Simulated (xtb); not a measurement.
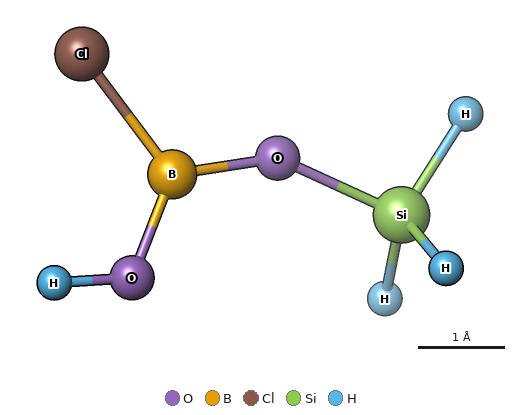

*The input geometry (ball-and-stick view, seen at a tilt).*

**Frequency calculation of BSiH4ClO2 (part 1 of 2)**

BSiH4ClO2, computed with GFN2-xTB (xtb 6.7.1 later snapshot).

The geometry was optimised with GFN2-xTB.

**Output**
```
* xtb version 6.7.1
   ID    Z sym.   atoms
    1    8 O      1, 4
    2    5 B      2
    3   17 Cl     3
    4   14 Si     5
    5    1 H      6-9

           -------------------------------------------------
          |                Calculation Setup                |
           -------------------------------------------------

          program call               : xtb --hess --input xcontrol --gfn 2 -- start.xyz
          coordinate file            : start.xyz
          omp threads                :                     1

           -------------------------------------------------
          |                 G F N 2 - x T B                 |
           -------------------------------------------------

      * Hamiltonian:
        H0-scaling (s, p, d)           1.850000    2.230000    2.230000
        zeta-weighting                 0.500000
      * Dispersion:
        s8                             2.700000
        a1                             0.520000
        a2                             5.000000
        s9                             5.000000
      * Repulsion:
        kExp                           1.500000    1.000000
        rExp                           1.000000
      * Coulomb:
        alpha                          2.000000
        third order                    shell-resolved
        anisotropic                    true
        a3                             3.000000
        a5                             4.000000
        cn-shift                       1.200000
        cn-exp                         4.000000
        max-rad                        5.000000

          ...................................................
          :                      SETUP                      :
          :.................................................:
          :  # basis functions                  36          :
          :  # atomic orbitals                  34          :
          :  # shells                           16          :
          :  # electrons                        30          :
          :  max. iterations                   250          :
          :  Hamiltonian                  GFN2-xTB          :
          :  restarted?                      false          :
          :  GBSA solvation                  false          :
          :  PC potential                    false          :
          :  electronic temp.          300.0000000     K    :
          :  accuracy                    1.0000000          :
          :  -> integral cutoff          0.2500000E+02      :
          :  -> integral neglect         0.1000000E-07      :
          :  -> SCF convergence          0.1000000E-05 Eh   :
          :  -> wf. convergence          0.1000000E-03 e    :
          :  Broyden damping             0.4000000          :
          :  net charge                          0          :
          :  unpaired electrons                  0          :
          ...................................................

 iter      E             dE          RMSdq      gap      omega  full diag
   1    -17.7419956 -0.177420E+02  0.910E+00    7.05       0.0  T
   2    -17.9527340 -0.210738E+00  0.607E+00    5.38       1.0  T
   3    -17.9597107 -0.697665E-02  0.283E+00    5.86       1.0  T
   4    -17.9642702 -0.455948E-02  0.170E+00    5.75       1.0  T
   5    -17.9709127 -0.664257E-02  0.853E-01    5.93       1.0  T
   6    -17.9713485 -0.435776E-03  0.147E-01    5.93       1.0  T
   7    -17.9713722 -0.236587E-04  0.937E-02    5.89       1.0  T
   8    -17.9714007 -0.285294E-04  0.471E-02    5.90       1.0  T
   9    -17.9714067 -0.603321E-05  0.354E-02    5.89       1.0  T
  10    -17.9714045  0.224899E-05  0.294E-02    5.91       1.1  T
  11    -17.9714107 -0.621687E-05  0.906E-03    5.90       3.7  T
  12    -17.9714109 -0.239913E-06  0.272E-03    5.90      12.2  T
  13    -17.9714109  0.160965E-07  0.223E-03    5.90      15.0  T
  14    -17.9714110 -0.351925E-07  0.800E-04    5.90      41.7  T
  15    -17.9714110  0.120653E-08  0.560E-04    5.90      59.6  T

   *** convergence criteria satisfied after 15 iterations ***

         #    Occupation            Energy/Eh            Energy/eV
      -------------------------------------------------------------
         1        2.0000           -1.0414773             -28.3400
       ...           ...                  ...                  ...
         9        2.0000           -0.5119040             -13.9296
        10        2.0000           -0.4973075             -13.5324
        11        2.0000           -0.4555124             -12.3951
        12        2.0000           -0.4381996             -11.9240
        13        2.0000           -0.4327189             -11.7749
        14        2.0000           -0.4287093             -11.6658
        15        2.0000           -0.4240486             -11.5390 (HOMO)
        16                         -0.2073741              -5.6429 (LUMO)
        17                         -0.1982110              -5.3936
        18                         -0.1844086              -5.0180
        19                         -0.1625617              -4.4235
        20                         -0.0463089              -1.2601
       ...                                ...                  ...
        34                          0.8235269              22.4093
      -------------------------------------------------------------
                  HL-Gap            0.2166745 Eh            5.8960 eV
             Fermi-level           -0.3157114 Eh           -8.5909 eV

 SCC (total)                   0 d,  0 h,  0 min,  0.007 sec
 SCC setup                      ...        0 min,  0.000 sec (  1.276%)
 Dispersion                     ...        0 min,  0.000 sec (  0.478%)
 classical contributions        ...        0 min,  0.000 sec (  0.108%)
 integral evaluation            ...        0 min,  0.001 sec ( 11.944%)
 iterations                     ...        0 min,  0.004 sec ( 64.050%)
 molecular gradient             ...        0 min,  0.001 sec ( 20.937%)
 printout                       ...        0 min,  0.000 sec (  0.998%)

         :::::::::::::::::::::::::::::::::::::::::::::::::::::
         ::                     SUMMARY                     ::
         :::::::::::::::::::::::::::::::::::::::::::::::::::::
         :: total energy             -17.873500505499 Eh    ::
         :: gradient norm              0.000059437523 Eh/a0 ::
         :: HOMO-LUMO gap              5.896013366513 eV    ::
         ::.................................................::
         :: SCC energy               -17.971405786581 Eh    ::
         :: -> isotropic ES            0.100167858239 Eh    ::
         :: -> anisotropic ES         -0.006915242736 Eh    ::
         :: -> anisotropic XC         -0.005809905781 Eh    ::
         :: -> dispersion             -0.005285953065 Eh    ::
         :: repulsion energy           0.097905281082 Eh    ::
         :: add. restraining           0.000000000000 Eh    ::
         :: total charge               0.000000000000 e     ::
         :::::::::::::::::::::::::::::::::::::::::::::::::::::

           -------------------------------------------------
          |                Numerical Hessian                |
           -------------------------------------------------
step length          :   0.02000
SCC accuracy         :   0.30000
Hessian scale factor :   1.00000
frozen atoms in %    :   0.00000    0
RMS gradient         :   0.00006
estimated CPU  time      0.00 min

writing file <hessian>, containing the non-mass-weighted Hessian matrix in atomic units (Eₕ/Bohr²).

 projected vibrational frequencies (cm⁻¹)
eigval :       -0.00    -0.00    -0.00    -0.00     0.00     0.00
eigval :      -37.54    69.59    94.01   258.81   360.10   506.63
eigval :      543.81   553.62   609.75   634.50   747.49   757.54
eigval :      767.66   816.72   963.05  1123.22  1415.88  2259.88
eigval :     2274.35  2298.41  3608.37
           -------------------------------------------------
          |                Property Printout                |
           -------------------------------------------------

    * Orbital Energies and Occupations

         #    Occupation            Energy/Eh            Energy/eV
      -------------------------------------------------------------
         1        2.0000           -1.0414784             -28.3401
       ...           ...                  ...                  ...
         3        2.0000           -0.7219709             -19.6458
         4        2.0000           -0.6818362             -18.5537
         5        2.0000           -0.6195008             -16.8575
         6        2.0000           -0.5555557             -15.1174
         7        2.0000           -0.5495798             -14.9548
         8        2.0000           -0.5407875             -14.7156
         9        2.0000           -0.5119057             -13.9297
        10        2.0000           -0.4973078             -13.5324
        11        2.0000           -0.4555145             -12.3952
        12        2.0000           -0.4382015             -11.9241
        13        2.0000           -0.4327206             -11.7749
        14        2.0000           -0.4287105             -11.6658
        15        2.0000           -0.4240496             -11.5390 (HOMO)
        16                         -0.2073810              -5.6431 (LUMO)
        17                         -0.1982145              -5.3937
        18                         -0.1844114              -5.0181
        19                         -0.1625672              -4.4237
        20                         -0.0463125              -1.2602
        21                         -0.0259863              -0.7071
        22                         -0.0136431              -0.3712
        23                          0.0283118               0.7704
        24                          0.0323008               0.8789
        25                          0.0327015               0.8899
        26                          0.0495803               1.3491
       ...                                ...                  ...
        34                          0.8235239              22.4092
      -------------------------------------------------------------
                  HL-Gap            0.2166685 Eh            5.8959 eV
             Fermi-level           -0.3157153 Eh           -8.5911 eV

     #   Z          covCN         q      C6AA      α(0)
     1   8          1.598    -0.466    22.211     6.360
     2   5          2.431     0.550    17.046     7.473
     3  17          0.834    -0.317   109.264    15.991
     4   8          1.566    -0.423    21.355     6.235
     5  14          3.559     0.520    98.322    19.087
     6   1          0.806     0.333     0.629     1.246
     7   1          0.919    -0.062     4.391     3.277
     8   1          0.919    -0.067     4.545     3.334
     9   1          0.919    -0.067     4.546     3.335

 Mol. C6AA /au·bohr⁶  :       1649.098628
 Mol. C8AA /au·bohr⁸  :      58521.010991
 Mol. α(0) /au        :         66.339515

Wiberg/Mayer (AO) data.
largest (>0.10) Wiberg bond orders for each atom

 ---------------------------------------------------------------------------
     #   Z sym  total        # sym  WBO       # sym  WBO       # sym  WBO
```

Run time: the xtb run behind this (9 atoms in its input) took 0.29 s (wall time) on one thread of Arm Neoverse V1. Command: `xtb --hess --input xcontrol --gfn 2 -- start.xyz > xtb.out`. The host was shared, so the time is rough.
